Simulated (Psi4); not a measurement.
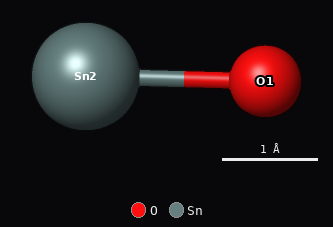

**Figure 1.** The starting structure (ball-and-stick view, seen at a tilt; atoms are numbered from 1 in the order of the input). Sticks mark near contacts.

# Geometry relaxation of SnO (part 1 of 2)

The run: geometry relaxation of SnO (tin(ii) oxide). Method and program: MP2/def2-SVP, RHF, core potentials def2 (Psi4 1.11).

The atoms were displaced at random from an optimised geometry.

## The input (calc.in)
```
memory 1.6 GB

molecule {
  O     -0.01780122    -0.15072267    -0.06924523
  Sn     0.19555831     0.24017663     3.48395766
  units au
  symmetry c1
}

set globals {
  geom_maxiter    60
  num_frozen_docc 5
}

optimize('mp2/def2-SVP')
```

Run on 1 thread of Intel Xeon (Granite Rapids), 12 GiB of memory available, shared host.

Command:
```bash
psi4 calc.in calc.out -n 1
```

## Output
```
Psi4 1.11 release

gradient() will perform analytic gradient computation.
    SCF Algorithm Type (re)set to DF.

   => Loading Basis Set <=

    Name: DEF2-SVP
    Role: ORBITAL
    Keyword: BASIS

    !!!  WARNING: ECP capability is in beta. Please check occupations closely.  !!!

         ---------------------------------------------------------
                                   SCF
                              RHF Reference
                        1 Threads,   1525 MiB Core
         ---------------------------------------------------------

  ==> Geometry <==

    Molecular point group: c1
    Full point group: C_inf_v

    Geometry (in Bohr), charge = 0, multiplicity = 1:

       Center              X                  Y                   Z               Mass
    ------------   -----------------  -----------------  -----------------  -----------------
         O           -0.000000000000     0.000000000000    -3.159522702022    15.994914619570
         SN           0.000000000000    -0.000000000000     0.421479298715   119.902201630000

  Running in c1 symmetry.

  Rotational constants: A = ************  B =      0.33265  C =      0.33265 [cm^-1]
  Rotational constants: A = ************  B =   9972.56702  C =   9972.56702 [MHz]
  Nuclear repulsion =   49.148255143043336

  Charge       = 0
  Multiplicity = 1
  Electrons    = 30
  Nalpha       = 15
  Nbeta        = 15

  ==> Algorithm <==

  SCF Algorithm Type is DF.
  DIIS enabled.
  MOM disabled.
  Fractional occupation disabled.
  Guess Type is SAD.
  Energy threshold   = 1.00e-10
  Density threshold  = 1.00e-10
  Integral threshold = 1.00e-12

  ==> Primary Basis <==

  Basis Set: DEF2-SVP
    Blend: DEF2-SVP
    Number of shells: 16
    Number of basis functions: 40
    Number of Cartesian functions: 43
    Spherical Harmonics?: true
    Max angular momentum: 2

  Core potential: DEF2-SVP
    Number of shells: 4
    Number of ECP primitives: 18
    Number of ECP core electrons: 28
    Max angular momentum: 3

   => Loading Basis Set <=

    Name: (DEF2-SVP AUX)
    Role: JKFIT
    Keyword: DF_BASIS_SCF

  ==> Integral Setup <==

  DFHelper Memory: AOs need 0.005 GiB; user supplied 1.118 GiB.
  SCF_SUBTYPE=INCORE selected. In-core MEM_DF algorithm will be used.
  Using in-core AOs.

  ==> MemDFJK: Density-Fitted J/K Matrices <==

    J tasked:                   Yes
    K tasked:                   Yes
    wK tasked:                   No
    Memory [MiB]:              1144
    Algorithm:                 Core
    Schwarz Cutoff:           1E-12
    Mask sparsity (%):       0.0000
    Fitting Condition:        1E-10

   => Auxiliary Basis Set <=

  Basis Set: (DEF2-SVP AUX)
    Blend: DEF2-UNIVERSAL-JKFIT
    Number of shells: 71
    Number of basis functions: 295
    Number of Cartesian functions: 402
    Spherical Harmonics?: true
    Max angular momentum: 5

  Minimum eigenvalue in the overlap matrix is 4.0586520036E-02.
  Reciprocal condition number of the overlap matrix is 1.2662105234E-02.
    Using symmetric orthogonalization.

  ==> Pre-Iterations <==

  SCF Guess: Superposition of Atomic Densities via on-the-fly atomic UHF (no occupation information).

   -------------------------
    Irrep   Nso     Nmo
   -------------------------
     A         40      40
   -------------------------
    Total      40      40
   -------------------------

  ==> Iterations <==

                           Total Energy        Delta E     RMS |[F,P]|

   @DF-RHF iter SAD:  -285.78768999634150   -2.85788e+02   0.00000e+00
   @DF-RHF iter   1:  -287.77559163834917   -1.98790e+00   1.93001e-02 DIIS/ADIIS
   @DF-RHF iter   2:  -286.42188483154121    1.35371e+00   4.35141e-02 DIIS/ADIIS
   @DF-RHF iter   3:  -288.08931840195811   -1.66743e+00   3.35209e-03 DIIS/ADIIS
   @DF-RHF iter   4:  -288.09613111288127   -6.81271e-03   1.02285e-03 DIIS/ADIIS
   @DF-RHF iter   5:  -288.09703798892059   -9.06876e-04   1.62959e-04 DIIS/ADIIS
   @DF-RHF iter   6:  -288.09707681510935   -3.88262e-05   3.64741e-05 DIIS
   @DF-RHF iter   7:  -288.09708158828113   -4.77317e-06   2.64717e-05 DIIS
   @DF-RHF iter   8:  -288.09708337754950   -1.78927e-06   1.02599e-05 DIIS
   @DF-RHF iter   9:  -288.09708375296589   -3.75416e-07   6.21655e-07 DIIS
   @DF-RHF iter  10:  -288.09708375391779   -9.51900e-10   1.61540e-07 DIIS
   @DF-RHF iter  11:  -288.09708375395491   -3.71188e-11   5.95114e-08 DIIS
   @DF-RHF iter  12:  -288.09708375395849   -3.58114e-12   4.25781e-09 DIIS
   @DF-RHF iter  13:  -288.09708375395866   -1.70530e-13   2.63758e-09 DIIS
   @DF-RHF iter  14:  -288.09708375395860    5.68434e-14   1.48217e-09 DIIS
   @DF-RHF iter  15:  -288.09708375395871   -1.13687e-13   1.69462e-10 DIIS
   @DF-RHF iter  16:  -288.09708375395871    0.00000e+00   3.20440e-11 DIIS
  Energy and wave function converged.

  ==> Post-Iterations <==

    Orbital Energies [Eh]
    ---------------------

    Doubly Occupied:

       1A    -20.490736     2A     -5.889200     3A     -4.079940
       4A     -4.079940     5A     -4.068357     6A     -1.351477
       7A     -1.348671     8A     -1.348671     9A     -1.336803
      10A     -1.336803    11A     -1.115316    12A     -0.549735
      13A     -0.384358    14A     -0.384358    15A     -0.376117

    Virtual:

      16A      0.015768    17A      0.015768    18A      0.130643
      19A      0.259439    20A      0.357929    21A      0.357929
      22A      0.454489    23A      0.481852    24A      0.481852
      25A      0.560726    26A      0.560726    27A      0.731484
      28A      1.346424    29A      1.386780    30A      1.386780
      31A      1.666763    32A      3.088348    33A      3.088348
      34A      3.119110    35A      3.119110    36A      3.275809
      37A     14.911046    38A     14.911046    39A     15.489813
      40A     52.272282

    Final Occupation by Irrep:
              A
    DOCC [    15 ]
    NA   [    15 ]
    NB   [    15 ]

  @DF-RHF Final Energy:  -288.09708375395871

   => Energetics <=

    Nuclear Repulsion Energy =             49.1482551430433361
    One-Electron Energy =                -578.2097127149424978
    Two-Electron Energy =                 240.9643738179404693
    Total Energy =                       -288.0970837539587137

Computation Completed

Properties will be evaluated at   0.000000,   0.000000,   0.000000 [a0]

Properties computed using the SCF density matrix

 Multipole Moments:

 ------------------------------------------------------------------------------------
     Multipole            Electronic (a.u.)      Nuclear  (a.u.)        Total (a.u.)
 ------------------------------------------------------------------------------------

 L = 1.  Multiply by 2.5417464519 to convert [e a0] to [Debye]
 Dipole X            :         -0.0000000           -0.0000000           -0.0000000
 Dipole Y            :          0.0000000            0.0000000            0.0000000
 Dipole Z            :         18.1032532          -16.0036370            2.0996161
 Magnitude           :                                                    2.0996161

 ------------------------------------------------------------------------------------

	total time  =          1 seconds =       0.02 minutes

  //>>>>>>>>>>>>>>>>>>>>>>>>>>>>>>>>>>>//
  //               DFMP2               //
  //<<<<<<<<<<<<<<<<<<<<<<<<<<<<<<<<<<<//

   => Loading Basis Set <=

    Name: (DEF2-SVP AUX)
    Role: RIFIT
    Keyword: DF_BASIS_MP2

	 --------------------------------------------------------
	                          DF-MP2
	      2nd-Order Density-Fitted Moller-Plesset Theory
	              RMP2 Wavefunction,   1 Threads

	 --------------------------------------------------------

   => Auxiliary Basis Set <=

  Basis Set: (DEF2-SVP AUX)
    Blend: DEF2-SVP-RI
    Number of shells: 46
    Number of basis functions: 162
    Number of Cartesian functions: 200
    Spherical Harmonics?: true
    Max angular momentum: 4

	 --------------------------------------------------------
	                 NBF =    40, NAUX =   162
	 --------------------------------------------------------
	   CLASS    FOCC     OCC    AOCC    AVIR     VIR    FVIR
	   PAIRS       5      15      10      25      25       0
	 --------------------------------------------------------

  DFHelper Memory: AOs need 0.005 GiB; user supplied 1.118 GiB.
  SCF_SUBTYPE=INCORE selected. In-core MEM_DF algorithm will be used.
  Using in-core AOs.

         ------------------------------------------------------------
                                     CPHF
         ------------------------------------------------------------

  ==> Geometry <==

    Molecular point group: c1
    Full point group: C_inf_v

    Geometry (in Bohr), charge = 0, multiplicity = 1:

       Center              X                  Y                   Z               Mass
    ------------   -----------------  -----------------  -----------------  -----------------
         O           -0.000000000000     0.000000000000    -3.159522702022    15.994914619570
         SN           0.000000000000    -0.000000000000     0.421479298715   119.902201630000

  Nuclear repulsion =   49.148255143043336
  Reference energy  = -288.097083753958714

  ==> Basis Set <==

  Basis Set: DEF2-SVP
    Blend: DEF2-SVP
    Number of shells: 16
    Number of basis functions: 40
    Number of Cartesian functions: 43
    Spherical Harmonics?: true
    Max angular momentum: 2

  Core potential: DEF2-SVP
    Number of shells: 4
    Number of ECP primitives: 18
    Number of ECP core electrons: 28
    Max angular momentum: 3

   Number of roots    =         1
   Preconditioning    =    JACOBI
   Convergence cutoff =     1E-06
   Maximum iterations =       100

   => Auxiliary Basis Set <=

  Basis Set: (DEF2-SVP AUX)
    Blend: DEF2-UNIVERSAL-JKFIT
    Number of shells: 71
    Number of basis functions: 295
    Number of Cartesian functions: 402
    Spherical Harmonics?: true
    Max angular momentum: 5

  ==> CPHF Iterations <==

  => Iterations <=

             Iter  Converged  Remaining    Residual
  CGR           1          0          1   2.007E-01
  CGR           2          0          1   1.060E-01
  CGR           3          0          1   3.159E-02
  CGR           4          0          1   4.911E-03
  CGR           5          0          1   1.042E-03
  CGR           6          0          1   1.179E-04
  CGR           7          0          1   2.008E-05
  CGR           8          0          1   3.477E-06
  CGR           9          1          0   3.415E-07

    CGRSolver converged.

  ==> DFCorrGrad: Density-Fitted Correlated Gradients <==

    Integrals threads:           1
    Memory [GiB]:            1.118
    Schwarz Cutoff:          0E+00
    Fitting Condition:       1E-10

   => Auxiliary Basis Set <=

  Basis Set: (DEF2-SVP AUX)
    Blend: DEF2-UNIVERSAL-JKFIT
    Number of shells: 71
    Number of basis functions: 295
    Number of Cartesian functions: 402
    Spherical Harmonics?: true
    Max angular momentum: 5

	-----------------------------------------------------------
	 ==================> DF-MP2 Energies <====================
	-----------------------------------------------------------
	 Reference Energy          =    -288.0970837539587137 [Eh]
	 Singles Energy            =      -0.0000000000000000 [Eh]
	 Same-Spin Energy          =      -0.0895199945797462 [Eh]
	 Opposite-Spin Energy      =      -0.2269982646069977 [Eh]
	 Correlation Energy        =      -0.3165182591867439 [Eh]
	 Total Energy              =    -288.4136020131454643 [Eh]
	-----------------------------------------------------------
	 ================> DF-SCS-MP2 Energies <==================
	-----------------------------------------------------------
	 SCS Same-Spin Scale       =       0.3333333333333333 [-]
	 SCS Opposite-Spin Scale   =       1.2000000000000000 [-]
	 SCS Same-Spin Energy      =      -0.0298399981932487 [Eh]
	 SCS Opposite-Spin Energy  =      -0.2723979175283973 [Eh]
	 SCS Correlation Energy    =      -0.3022379157216460 [Eh]
	 SCS Total Energy          =    -288.3993216696803756 [Eh]
	-----------------------------------------------------------

  -Total Gradient:
     Atom            X                  Y                   Z
    ------   -----------------  -----------------  -----------------
       1        0.000000000016    -0.000000000058    -0.009790951747
       2       -0.000000000016     0.000000000058     0.009790951746

	total time  =          0 seconds =       0.00 minutes

    			-----------------------------------------

    			 OPTKING 3.0: for geometry optimizations

    			        with contributions from

    			-----------------------------------------

	                            ===> Fragment 1 <==

	 Z (Atomic Numbers)          Masses                          Geom
	       8.000000            15.994915         -0.00000000  0.00000000 -3.15952270
	      50.000000            119.902202         0.00000000 -0.00000000  0.42147930

	 - Coordinate -           - BOHR/RAD -       - ANG/DEG -
	 R(1,2)           =         3.581002           1.894985

	        --- Internal Coordinate Step in ANG or DEG, aJ/ANG or AJ/DEG ---
	-------------------------------------------------------------------------------
	           Coordinate      Previous         Force          Change          New
	           ----------      --------        ------          ------        ------
	               R(1,2)       1.89498       -0.08066       -0.02602       1.86897
	-------------------------------------------------------------------------------

	                                 ==> Convergence Check <==

	Measures of convergence in internal coordinates in au.

	Criteria marked as inactive (o), active & met (*), and active & unmet ( ).

	----------------------------------------------------------------------------------------------~
	   Step    Total Energy     Delta E     Max Force     RMS Force      Max Disp      RMS Disp   ~
	----------------------------------------------------------------------------------------------~
	  Convergence Criteria     1.00e-06 *    3.00e-04 *             o    1.20e-03 *             o~
	----------------------------------------------------------------------------------------------~
	     1    -288.41360201   -2.88e+02      9.79e-03      9.79e-03 o    4.92e-02      4.92e-02 o  ~
	----------------------------------------------------------------------------------------------

Next Geometry in Ang
	Fragment 1 (Ang)

	    O  -0.0000000000   0.0000000000  -1.6589377481
	   Sn   0.0000000000  -0.0000000000   0.2100275773

    Structure for next step:
    Molecular point group: c1
    Full point group: C_inf_v

    Geometry (in Bohr), charge = 0, multiplicity = 1:

    O           -0.000000000000     0.000000000000    -3.116140478763
    SN           0.000000000000    -0.000000000000     0.415692124272

gradient() will perform analytic gradient computation.
    SCF Algorithm Type (re)set to DF.

  ==> Geometry <==

    Molecular point group: c1
    Full point group: C_inf_v

    Geometry (in Bohr), charge = 0, multiplicity = 1:

       Center              X                  Y                   Z               Mass
    ------------   -----------------  -----------------  -----------------  -----------------
         O           -0.000000000000     0.000000000000    -3.116140478763    15.994914619570
         SN           0.000000000000    -0.000000000000     0.415692124272   119.902201630000

  Running in c1 symmetry.

  Rotational constants: A = ************  B =      0.34198  C =      0.34198 [cm^-1]
  Rotational constants: A = ************  B =  10252.17164  C =  10252.17164 [MHz]
  Nuclear repulsion =   49.832486355318061

  Charge       = 0
  Multiplicity = 1
  Electrons    = 30
  Nalpha       = 15
  Nbeta        = 15

  ==> Algorithm <==

  SCF Algorithm Type is DF.
  DIIS enabled.
  MOM disabled.
  Fractional occupation disabled.
  Guess Type is READ.
  Energy threshold   = 1.00e-10
  Density threshold  = 1.00e-10
  Integral threshold = 1.00e-12

   => Loading Basis Set <=

    Name: DEF2-SVP
    Role: ORBITAL
    Keyword: BASIS

    !!!  WARNING: ECP capability is in beta. Please check occupations closely.  !!!

  Reading orbitals from file scr/output.180.npy, no projection.
```

Run time: the Psi4 run behind this (2 atoms in its input) took 3.3 s of wall time on one thread of Intel Xeon 6975P-C (Granite Rapids). The machine was shared, so the time is rough.
